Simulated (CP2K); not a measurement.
# A workflow on triplet S2O

Wanted: energy and forces (triplet S2O, UCAM-B3LYP/ccGRB-D), then energy and gradient (singlet S2O, CAM-B3LYP/ccGRB-T), then energy and gradient (triplet S2O, UCAM-B3LYP/ccGRB-T), then energy and gradient (singlet S2O, CAM-B3LYP/ccGRB-Q), then energy and forces (triplet S2O, UCAM-B3LYP/ccGRB-Q) of OS2. 

Program for the calculation: CP2K 2026.2.

2 further runs of the same task are left out: 2 that didn't finish. Runs told in other sessions of the task aren't counted.

### Step 1. The molecule

S2O: 3 atoms, total charge 0, spin state triplet. As SMILES of the parent species, `O=S=S`. The shape is that of a PBE0-D4/def2-TZVP optimisation. That shape belongs to the parent species and isn't relaxed for this state.

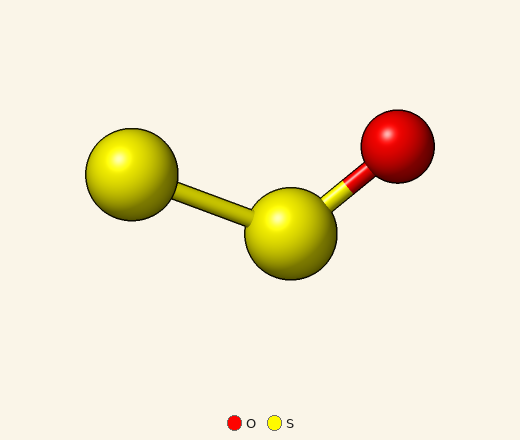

Viewed from a chosen angle; oxygen red, sulfur yellow.

### Step 2. Energy and forces at UCAM-B3LYP/ccGRB-D (core potential, admm exchange PBEX, admm type ADMM2) (run 1)

Input file molecule.inp:

```
&GLOBAL
 PROJECT molecule
 RUN_TYPE ENERGY_FORCE
 PRINT_LEVEL MEDIUM
&END GLOBAL

&FORCE_EVAL
 METHOD Quickstep
 &DFT
  BASIS_SET_FILE_NAME BASIS_ccGRB_UZH
  BASIS_SET_FILE_NAME BASIS_ADMM_UZH
  POTENTIAL_FILE_NAME POTENTIAL_UZH
  CHARGE 0
  MULTIPLICITY 3
  SPIN_POLARIZED T
  &QS
   METHOD GPW
   EPS_DEFAULT 1.0E-10
  &END QS
  &MGRID
   CUTOFF 400
   REL_CUTOFF 50
   NGRIDS 4
  &END MGRID
  &POISSON
   PERIODIC NONE
   POISSON_SOLVER MULTIPOLE
  &END POISSON
  &SCF
   SCF_GUESS ATOMIC
   EPS_SCF 1.0E-06
   MAX_SCF 40
   &OT ON
    MINIMIZER CG
    PRECONDITIONER FULL_ALL
   &END OT
   &OUTER_SCF
    EPS_SCF 1.0E-06
    MAX_SCF 5
   &END OUTER_SCF
  &END SCF
  &XC
   &XC_FUNCTIONAL
    &HYB_GGA_XC_CAM_B3LYP
    &END HYB_GGA_XC_CAM_B3LYP
   &END XC_FUNCTIONAL
   &HF
    FRACTION 1.0
    &SCREENING
     EPS_SCHWARZ 1.0E-09
     SCREEN_ON_INITIAL_P F
    &END SCREENING
    &INTERACTION_POTENTIAL
     POTENTIAL_TYPE MIX_CL
     SCALE_COULOMB 0.19
     SCALE_LONGRANGE 0.46
     OMEGA 0.33
    &END INTERACTION_POTENTIAL
    &MEMORY
     MAX_MEMORY 1750
    &END MEMORY
   &END HF
  &END XC
  &AUXILIARY_DENSITY_MATRIX_METHOD
   ADMM_TYPE ADMM2
   EXCH_CORRECTION_FUNC PBEX
  &END AUXILIARY_DENSITY_MATRIX_METHOD
  &PRINT
   &MOMENTS
    PERIODIC F
    REFERENCE COM
    MAX_MOMENT 1
   &END MOMENTS
   &MO_CUBES
    NLUMO 2
    NHOMO -1
    WRITE_CUBE F
   &END MO_CUBES
   &HIRSHFELD OFF
   &END HIRSHFELD
  &END PRINT
 &END DFT
 &SUBSYS
  &CELL
   ABC [angstrom] 9.7 10.4 9.3
   PERIODIC NONE
  &END CELL
  &COORD
   O      0.451630     1.204020     0.493170
   S      0.529120    -0.205510     0.148940
   S     -0.980740    -0.998510    -0.642110
  &END COORD
  &TOPOLOGY
   &CENTER_COORDINATES
   &END CENTER_COORDINATES
  &END TOPOLOGY
  &KIND O
   BASIS_SET ORB ccGRB-D-q6
   BASIS_SET AUX_FIT admm-tzp-q6
   POTENTIAL GTH-PBE0-q6
  &END KIND
  &KIND S
   BASIS_SET ORB ccGRB-D-q6
   BASIS_SET AUX_FIT admm-tzp-q6
   POTENTIAL GTH-PBE0-q6
  &END KIND
 &END SUBSYS
 &PRINT
  &FORCES ON
  &END FORCES
 &END PRINT
&END FORCE_EVAL
```

Started as:

```
$ OMP_NUM_THREADS=2 cp2k.psmp -i molecule.inp > molecule.out 2>&1
```

Output:

```text
CP2K| version string:                                       CP2K version 2026.2
 CP2K| Input file name                                              molecule.inp

 GLOBAL| Basis set file name                                     BASIS_ccGRB_UZH
 GLOBAL| Potential file name                                       POTENTIAL_UZH
 GLOBAL| Coordinate file name                                      __STD_INPUT__
 GLOBAL| Method name                                                        CP2K
 GLOBAL| Project name                                                   molecule
 GLOBAL| Run type                                                   ENERGY_FORCE
 GLOBAL| FFT library                                                       FFTW3
 GLOBAL| Diagonalization library                                       ScaLAPACK
 GLOBAL| Global print level                                               MEDIUM
 GLOBAL| Total number of message passing processes                             1
 GLOBAL| Number of threads for this process                                    2
 GLOBAL| CPU model name            Intel(R) Xeon(R) Platinum 8375C CPU @ 2.90GHz

 CELL| Volume [angstrom^3]:                                           938.184000
 CELL| Vector a [angstrom]:       9.700     0.000     0.000   |a| =     9.700000
 CELL| Vector b [angstrom]:       0.000    10.400     0.000   |b| =    10.400000
 CELL| Vector c [angstrom]:       0.000     0.000     9.300   |c| =     9.300000
 CELL| Angle (b,c), alpha [degree]:                                    90.000000
 CELL| Angle (a,c), beta  [degree]:                                    90.000000
 CELL| Angle (a,b), gamma [degree]:                                    90.000000
 CELL| Numerically orthorhombic:                                             YES
 CELL| Periodicity                                                          NONE

 GENERATE|  Preliminary Number of Bonds generated:                             0
 GENERATE|  Achieved consistency in connectivity generation.

 PW_GRID| Information for grid number                                          1
 PW_GRID| Cutoff [a.u.]                                                     29.4
 PW_GRID| spherical cutoff:                                                   NO
 PW_GRID|   Bounds   1              0      49                Points:          50
 PW_GRID|   Bounds   2              0      49                Points:          50
 PW_GRID|   Bounds   3              0      49                Points:          50
 PW_GRID| Volume element (a.u.^3)  0.5065E-01     Volume (a.u.^3)      6331.1795
 PW_GRID| Grid span                                                    HALFSPACE

 DFT| Spin unrestricted (spin-polarized) Kohn-Sham calculation               UKS
 DFT| Multiplicity                                                             3
 DFT| Number of spin states                                                    2
 DFT| Charge                                                                   0
 DFT| Self-interaction correction (SIC)                                       NO
 DFT| Cutoffs: density                                              1.000000E-10
 DFT|          gradient                                             1.000000E-10
 DFT|          tau                                                  1.000000E-10
 DFT|          cutoff_smoothing_range                               0.000000E+00
 DFT| XC density smoothing                                                  NONE
 DFT| XC derivatives                                                          PW

 FUNCTIONAL| HYB_GGA_XC_CAM_B3LYP:
 FUNCTIONAL| {scale=1.000, spin-polarized}

 QS| Method:                                                                 GPW
 QS| Density plane wave grid type                        NON-SPHERICAL FULLSPACE
 QS| Number of grid levels:                                                    4
 QS| Density cutoff [a.u.]:                                                200.0
 QS| Multi grid cutoff [a.u.]: 1) grid level                               200.0
 QS|                           2) grid level                                66.7
 QS|                           3) grid level                                22.2
 QS|                           4) grid level                                 7.4
 QS| Grid level progression factor:                                          3.0
 QS| Relative density cutoff [a.u.]:                                        25.0
 QS| Interaction thresholds: eps_pgf_orb:                                1.0E-05
 QS|                         eps_filter_matrix:                          0.0E+00
 QS|                         eps_core_charge:                            1.0E-12
 QS|                         eps_rho_gspace:                             1.0E-10
 QS|                         eps_rho_rspace:                             1.0E-10
 QS|                         eps_gvg_rspace:                             1.0E-05
 QS|                         eps_ppl:                                    1.0E-02
 QS|                         eps_ppnl:                                   1.0E-07

 ADMM| Specific ADMM type specified                                        ADMM2
 ADMM| Density matrix purification method                                   NONE
 ADMM| Orbital projection on ADMM basis
 ADMM| eps_filter                                                0.000000000
 ADMM| Exchange functional in correction term                               PBEX

 ATOMIC KIND INFORMATION

  1. Atomic kind: O                                     Number of atoms:       1

     Orbital Basis Set                                                ccGRB-D-q6

[... 186 lines left out ...]
  Decoupling Energy:                                               0.0012086398
[... 11 lines left out ...]
  Decoupling Energy:                                               0.0001494816
[... 11 lines left out ...]
  Decoupling Energy:                                               0.0001034180
[... 11 lines left out ...]
  Decoupling Energy:                                               0.0002440289
[... 11 lines left out ...]
  Decoupling Energy:                                               0.0004517756
[... 11 lines left out ...]
  Decoupling Energy:                                               0.0004127331
[... 11 lines left out ...]
  Decoupling Energy:                                               0.0004842388
[... 11 lines left out ...]
  Decoupling Energy:                                               0.0004264459
[... 11 lines left out ...]
  Decoupling Energy:                                               0.0004743350
[... 11 lines left out ...]
  Decoupling Energy:                                               0.0004391598
[... 11 lines left out ...]
  Decoupling Energy:                                               0.0004998840
[... 11 lines left out ...]
  Decoupling Energy:                                               0.0005295038
[... 11 lines left out ...]
  Decoupling Energy:                                               0.0005402102
[... 18 lines left out ...]
  Hartree-Fock Exchange energy:                                -2.69169848006057
[... 20 lines left out ...]
  Decoupling Energy:                                               0.0002999596
[... 11 lines left out ...]
  Decoupling Energy:                                               0.0003333743
[... 11 lines left out ...]
  Decoupling Energy:                                               0.0003336878
[... 11 lines left out ...]
  Decoupling Energy:                                               0.0003475967
[... 11 lines left out ...]
  Decoupling Energy:                                               0.0003863592
[... 11 lines left out ...]
  Decoupling Energy:                                               0.0003798652
[... 11 lines left out ...]
  Decoupling Energy:                                               0.0003838972
[... 11 lines left out ...]
  Decoupling Energy:                                               0.0003849093
[... 11 lines left out ...]
  Decoupling Energy:                                               0.0003852363
[... 11 lines left out ...]
  Decoupling Energy:                                               0.0003849740
[... 11 lines left out ...]
  Decoupling Energy:                                               0.0003849940
[... 11 lines left out ...]
  Decoupling Energy:                                               0.0003849873
[... 11 lines left out ...]
  Decoupling Energy:                                               0.0003849842
[... 20 lines left out ...]
  Hartree energy:                                              37.84931178941840
[... 18 lines left out ...]
  Decoupling Energy:                                               0.0003849827
[... 11 lines left out ...]
  Decoupling Energy:                                               0.0003849762
[... 11 lines left out ...]
  Decoupling Energy:                                               0.0003849743
[... 11 lines left out ...]
  Decoupling Energy:                                               0.0003849737
[... 11 lines left out ...]
  Decoupling Energy:                                               0.0003849736
[... 11 lines left out ...]
  Decoupling Energy:                                               0.0003849735
[... 11 lines left out ...]
  Decoupling Energy:                                               0.0003849735
[... 11 lines left out ...]
  Decoupling Energy:                                               0.0003849735
[... 11 lines left out ...]
  Decoupling Energy:                                               0.0003849735
[... 11 lines left out ...]
  Decoupling Energy:                                               0.0003849735
[... 11 lines left out ...]
  Decoupling Energy:                                               0.0003849735
[... 11 lines left out ...]
  Decoupling Energy:                                               0.0003849735
[... 11 lines left out ...]
  Decoupling Energy:                                               0.0003849735
[... 11 lines left out ...]
  Decoupling Energy:                                               0.0003849735
[... 18 lines left out ...]
  outer SCF iter =    3 RMS gradient =   0.54E-05 energy =        -36.2972639943
[... 10 lines left out ...]
  Step     Update method      Time    Convergence         Total energy    Change
  ------------------------------------------------------------------------------
  Decoupling Energy:                                               0.0003849735
     1 OT CG       0.15E+00   15.6     0.00000541       -36.2972639943  8.53E-14
  Decoupling Energy:                                               0.0003849691
     - OT LS       0.99E-01    4.4                      -36.2972639950
  Decoupling Energy:                                               0.0003849706
     2 OT CG       0.99E-01    6.7     0.00000534       -36.2972639948 -5.02E-10
  Decoupling Energy:                                               0.0003849677
     - OT LS       0.66E-01    4.7                      -36.2972639953
  Decoupling Energy:                                               0.0003849687
     3 OT CG       0.66E-01    7.0     0.00000529       -36.2972639951 -3.26E-10
  Decoupling Energy:                                               0.0003849668
     - OT LS       0.44E-01    4.2                      -36.2972639954
  Decoupling Energy:                                               0.0003849674
     4 OT CG       0.44E-01    7.4     0.00000526       -36.2972639953 -2.13E-10
  Decoupling Energy:                                               0.0003849662
     - OT LS       0.29E-01    4.6                      -36.2972639955
  Decoupling Energy:                                               0.0003849666
     5 OT CG       0.29E-01    7.5     0.00000525       -36.2972639954 -1.40E-10
  Decoupling Energy:                                               0.0003849658
     - OT LS       0.19E-01    4.1                      -36.2972639956
  Decoupling Energy:                                               0.0003849660
     6 OT CG       0.19E-01    7.4     0.00000523       -36.2972639955 -9.25E-11
  Decoupling Energy:                                               0.0003849655
     - OT LS       0.13E-01    3.8                      -36.2972639956
  Decoupling Energy:                                               0.0003849657
     7 OT CG       0.13E-01    5.7     0.00000522       -36.2972639956 -6.12E-11
  Decoupling Energy:                                               0.0003849653
     - OT LS       0.85E-02    3.4                      -36.2972639957
  Decoupling Energy:                                               0.0003849654
     8 OT CG       0.85E-02    6.6     0.00000522       -36.2972639956 -4.02E-11
  Decoupling Energy:                                               0.0003849652
     - OT LS       0.57E-02    3.0                      -36.2972639957
  Decoupling Energy:                                               0.0003849653
     9 OT CG       0.57E-02    6.0     0.00000522       -36.2972639957 -2.71E-11
  Decoupling Energy:                                               0.0003849651
     - OT LS       0.38E-02    3.6                      -36.2972639957
  Decoupling Energy:                                               0.0003849652
    10 OT CG       0.38E-02    5.7     0.00000521       -36.2972639957 -1.77E-11
  Decoupling Energy:                                               0.0003849651
     - OT LS       0.25E-02    3.2                      -36.2972639957
  Decoupling Energy:                                               0.0003849651
    11 OT CG       0.25E-02    6.4     0.00000521       -36.2972639957 -1.18E-11
  Decoupling Energy:                                               0.0003849650
     - OT LS       0.17E-02    3.4                      -36.2972639957
  Decoupling Energy:                                               0.0003849651
    12 OT CG       0.17E-02    6.3     0.00000521       -36.2972639957 -8.26E-12
  Decoupling Energy:                                               0.0003849650
     - OT LS       0.11E-02    3.7                      -36.2972639957
  Decoupling Energy:                                               0.0003849650
    13 OT CG       0.11E-02    5.8     0.00000521       -36.2972639957 -5.16E-12
  Decoupling Energy:                                               0.0003849650
     - OT LS       0.75E-03    3.4                      -36.2972639957
  Decoupling Energy:                                               0.0003849650
    14 OT CG       0.75E-03    5.9     0.00000521       -36.2972639957 -3.57E-12
  Decoupling Energy:                                               0.0003849650
     - OT LS       0.49E-03    3.5                      -36.2972639957
  Decoupling Energy:                                               0.0003849650
    15 OT CG       0.49E-03    6.1     0.00000521       -36.2972639957 -2.42E-12
  Decoupling Energy:                                               0.0003849650
     - OT LS       0.32E-03    3.9                      -36.2972639957
  Decoupling Energy:                                               0.0003849650
    16 OT CG       0.32E-03    6.7     0.00000521       -36.2972639957 -1.49E-12
  Decoupling Energy:                                               0.0003849650
     - OT LS       0.21E-03    3.2                      -36.2972639957
  Decoupling Energy:                                               0.0003849650
    17 OT CG       0.21E-03    6.9     0.00000521       -36.2972639957 -8.60E-13
  Decoupling Energy:                                               0.0003849650
     - OT LS       0.14E-03    3.6                      -36.2972639957
  Decoupling Energy:                                               0.0003849650
    18 OT CG       0.14E-03    6.6     0.00000521       -36.2972639957 -6.75E-13
  Decoupling Energy:                                               0.0003849650
     - OT LS       0.98E-04    3.4                      -36.2972639957
  Decoupling Energy:                                               0.0003849650
    19 OT CG       0.98E-04    6.7     0.00000521       -36.2972639957 -4.05E-13
  Decoupling Energy:                                               0.0003849650
     - OT LS       0.73E-04    3.3                      -36.2972639957
  Decoupling Energy:                                               0.0003849650
    20 OT CG       0.73E-04    6.3     0.00000521       -36.2972639957 -4.19E-13
  Decoupling Energy:                                               0.0003849650
     - OT LS       0.46E-04    3.5                      -36.2972639957
  Decoupling Energy:                                               0.0003849650
    21 OT CG       0.46E-04    5.8     0.00000521       -36.2972639957 -1.92E-13
  Decoupling Energy:                                               0.0003849650
     - OT LS       0.26E-04    3.8                      -36.2972639957
  Decoupling Energy:                                               0.0003849650
    22 OT CG       0.26E-04    6.3     0.00000521       -36.2972639957 -1.21E-13
  Decoupling Energy:                                               0.0003849650
     - OT LS       0.15E-04    3.6                      -36.2972639957
  Decoupling Energy:                                               0.0003849650
    23 OT CG       0.15E-04    6.1     0.00000521       -36.2972639957 -3.13E-13
```

Run time: 23 min. Hardware: 2 threads of Intel Xeon Platinum 8375C at 2.90GHz (Ice Lake), shared host.

The run was cut off at its time limit.

(Part 1 of 3 ends here.)
